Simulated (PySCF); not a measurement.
# C2H7NSSi: saddle-point search

C2H7NSSi, SMILES CNC([SiH3])=S, computed with PBE0-D3(BJ)/def2-SVP saddle search from the GFN2-xTB point and Hessian, gas phase (PySCF 2.14.0).

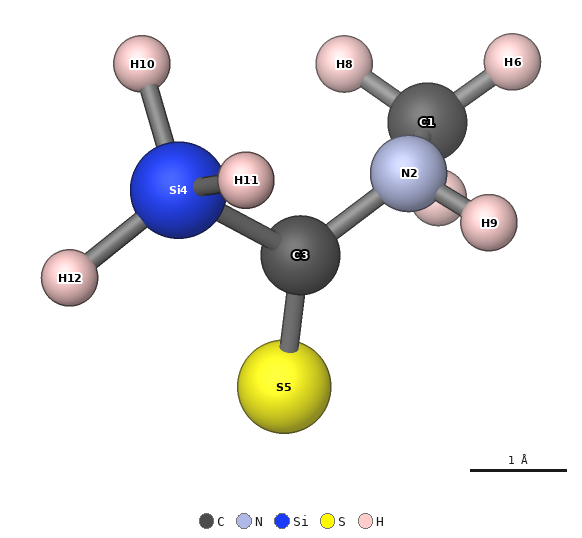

The structure as given in the input (ball-and-stick view, seen at a tilt; atoms are numbered from 1 in the order of the input).

## Input
```
{"job": {"xc": "PBE0", "basis": "def2-SVP", "kind": "refine"}, "charge": 0, "multiplicity": 1}
C     -1.668263    -0.320336     0.677628
N     -0.769708     0.507042    -0.119540
C      0.298691    -0.218542    -0.704719
Si     1.986470     0.409918    -0.099085
S      0.071436    -1.456048    -1.740232
H     -2.458378     0.312223     1.077136
H     -2.115421    -1.144051     0.107654
H     -1.097808    -0.739727     1.506274
H     -1.310015     0.959685    -0.855176
H      1.972898     0.250297     1.353661
H      2.049381     1.819866    -0.476910
H      3.040717    -0.380327    -0.726691
```

The first line tells a small driver script what to run in PySCF; the rest is the geometry in Å.

Launched with:
```bash
OMP_NUM_THREADS=1 python <driver script> task.json out
```

## Log
```
step      E/eV     max force
  0    -22369.96442   0.9495
  1    -22370.02129   0.0996
  2    -22370.02283   0.0240
  3    -22370.02291   0.0476
  4    -22370.02309   0.0087
```

## Trajectory as extended XYZ (Å, eV, eV/Å), 5 frames, from step=0 to step=4
```
12
Properties=species:S:1:pos:R:3:forces:R:3 step=0 energy=-22369.96442
C    -1.6683   -0.3203    0.6776    0.3030   0.2370  -0.2400
N    -0.7697    0.5070   -0.1195   -0.3190   0.2970   0.2920
C     0.2987   -0.2185   -0.7047    0.0620  -0.3360  -0.2760
Si    1.9865    0.4099   -0.0991   -0.7530  -0.4280  -0.3890
S     0.0714   -1.4560   -1.7402    0.1800   0.0520  -0.0530
H    -2.4584    0.3122    1.0771   -0.2690   0.1860   0.2150
H    -2.1154   -1.1441    0.1077   -0.1090  -0.2420  -0.1360
H    -1.0978   -0.7397    1.5063    0.0680  -0.1750   0.3480
H    -1.3100    0.9597   -0.8552    0.0140   0.0070  -0.1360
H     1.9729    0.2503    1.3537    0.1060   0.0130   0.6380
H     2.0494    1.8199   -0.4769    0.1570   0.6180  -0.0870
H     3.0407   -0.3803   -0.7267    0.5590  -0.2290  -0.1770
12
Properties=species:S:1:pos:R:3:forces:R:3 step=1 energy=-22370.02129
C    -1.6955   -0.3379    0.6802    0.0470  -0.0090  -0.0180
N    -0.7715    0.4919   -0.0800   -0.0440   0.0610  -0.0300
C     0.2886   -0.2323   -0.7097    0.0040  -0.0550  -0.0640
Si    1.9801    0.4031   -0.1296   -0.0480  -0.0520   0.0130
S     0.0750   -1.4455   -1.7724    0.0300   0.0270   0.0210
H    -2.4833    0.3008    1.0997   -0.0380   0.0270   0.0350
H    -2.1603   -1.1422    0.0812   -0.0120  -0.0200  -0.0070
H    -1.1558   -0.8032    1.5184   -0.0120  -0.0080   0.0270
H    -1.2853    0.9948   -0.8062    0.0210  -0.0120   0.0190
H     1.9933    0.3427    1.3600    0.0130  -0.0040   0.0690
H     2.1144    1.8249   -0.5527   -0.0150   0.0950  -0.0260
H     3.1005   -0.3972   -0.6888    0.0550  -0.0510  -0.0390
12
Properties=species:S:1:pos:R:3:forces:R:3 step=2 energy=-22370.02283
C    -1.7003   -0.3334    0.6773   -0.0130  -0.0090   0.0070
N    -0.7714    0.4899   -0.0843    0.0020  -0.0110  -0.0050
C     0.2912   -0.2394   -0.7072    0.0090   0.0030   0.0180
Si    1.9811    0.4020   -0.1282    0.0010  -0.0020   0.0060
S     0.0877   -1.4619   -1.7588   -0.0040  -0.0130  -0.0040
H    -2.4833    0.3120    1.1009    0.0080  -0.0070  -0.0050
H    -2.1741   -1.1351    0.0800    0.0040   0.0060   0.0080
H    -1.1652   -0.8039    1.5170   -0.0090   0.0130  -0.0130
H    -1.2790    0.9933   -0.8134    0.0040   0.0080   0.0050
H     2.0193    0.3266    1.3639   -0.0110  -0.0070   0.0040
H     2.0897    1.8346   -0.5364    0.0030   0.0230  -0.0060
H     3.1043   -0.3847   -0.7105    0.0090  -0.0040  -0.0150
12
Properties=species:S:1:pos:R:3:forces:R:3 step=3 energy=-22370.02291
C    -1.6983   -0.3244    0.6789    0.0090  -0.0120   0.0050
N    -0.7718    0.4891   -0.0948    0.0130   0.0060  -0.0120
C     0.2916   -0.2459   -0.7100   -0.0090   0.0080  -0.0280
Si    1.9786    0.3994   -0.1297    0.0410   0.0210  -0.0120
S     0.0884   -1.4777   -1.7516    0.0000   0.0040   0.0170
H    -2.4902    0.3213    1.0833   -0.0060   0.0130  -0.0010
H    -2.1593   -1.1442    0.0980   -0.0150  -0.0110  -0.0110
H    -1.1635   -0.7689    1.5317   -0.0010  -0.0100   0.0150
H    -1.2793    0.9849   -0.8291    0.0000   0.0010   0.0050
H     2.0151    0.2779    1.3596    0.0080  -0.0010   0.0050
H     2.0793    1.8465   -0.4951   -0.0160  -0.0210   0.0040
H     3.1095   -0.3578   -0.7410   -0.0240   0.0020   0.0140
12
Properties=species:S:1:pos:R:3:forces:R:3 step=4 energy=-22370.02309
C    -1.6973   -0.3257    0.6794   -0.0030  -0.0010   0.0000
N    -0.7727    0.4899   -0.0953    0.0070   0.0030   0.0020
C     0.2920   -0.2424   -0.7111   -0.0010  -0.0070   0.0050
Si    1.9801    0.4000   -0.1281   -0.0040  -0.0020   0.0040
S     0.0898   -1.4707   -1.7567    0.0000   0.0020   0.0000
H    -2.4886    0.3208    1.0844    0.0010  -0.0010   0.0000
H    -2.1600   -1.1445    0.0974   -0.0020  -0.0010  -0.0010
H    -1.1627   -0.7718    1.5319    0.0020  -0.0010   0.0020
H    -1.2835    0.9822   -0.8293   -0.0040   0.0030  -0.0060
H     2.0200    0.2845    1.3619   -0.0020   0.0010  -0.0010
H     2.0777    1.8441   -0.5001    0.0040   0.0000  -0.0020
H     3.1052   -0.3665   -0.7345    0.0040   0.0020  -0.0040
```

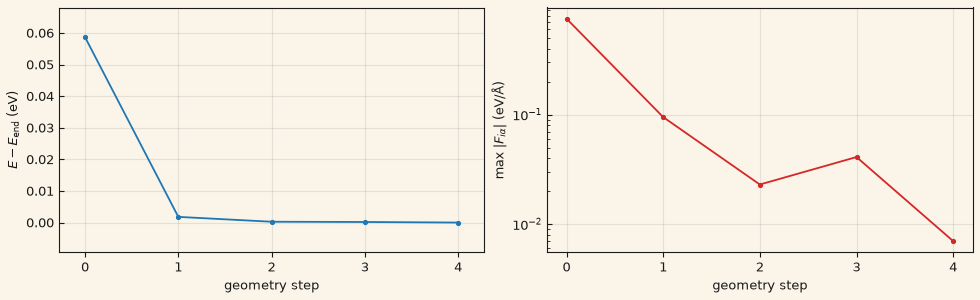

Progress of the saddle-point search, step by step (steps are counted from 0).

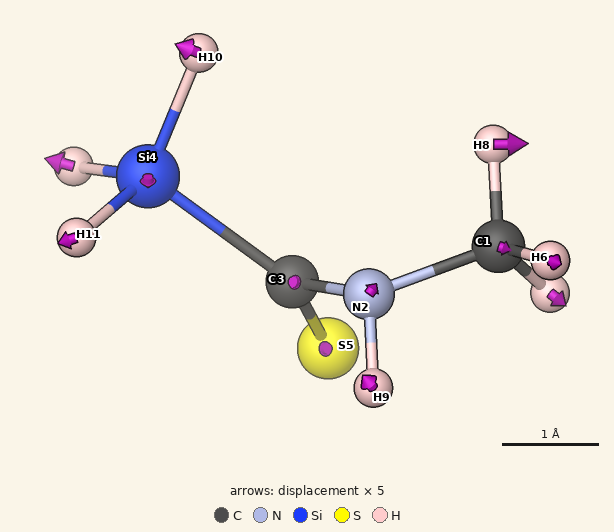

The starting structure with the displacements as pink arrows, magnified 5 times (ball-and-stick view, seen at a tilt). The two geometries are laid on each other by the best rigid fit. The largest move after the best rigid fit is that of H8, 0.077 Å. By element the largest moves are H 0.077 Å, Si 0.032 Å, N 0.030 Å, C 0.030 Å, S 0.029 Å. Among the contacts that change: Si4–H10 1.462 → 1.495 Å, Si4–H11 1.461 → 1.494 Å, N2–C3 1.418 → 1.431 Å, C1–H6 1.088 → 1.099 Å. Among the angles that change: C3–Si4–H12 109.0° → 111.9°, H10–Si4–H11 111.3° → 108.7°. After 4 geometry steps the energy has fallen by 0.059 eV. Largest force component: 0.75 eV/Å at the start, 0.007 eV/Å at the end. (Atoms are counted from 1 in the order of the input.)

## Results in brief

| quantity | value |
| --- | --- |
| outcome | converged |
| total energy | −822.083192 hartree |
| hardware | 1 CPU thread, shared host |
| wall time | 55 s |
| peak memory | 0.55 GiB |

Hardware used: one thread of Arm Neoverse N1. The machine was shared with other jobs.
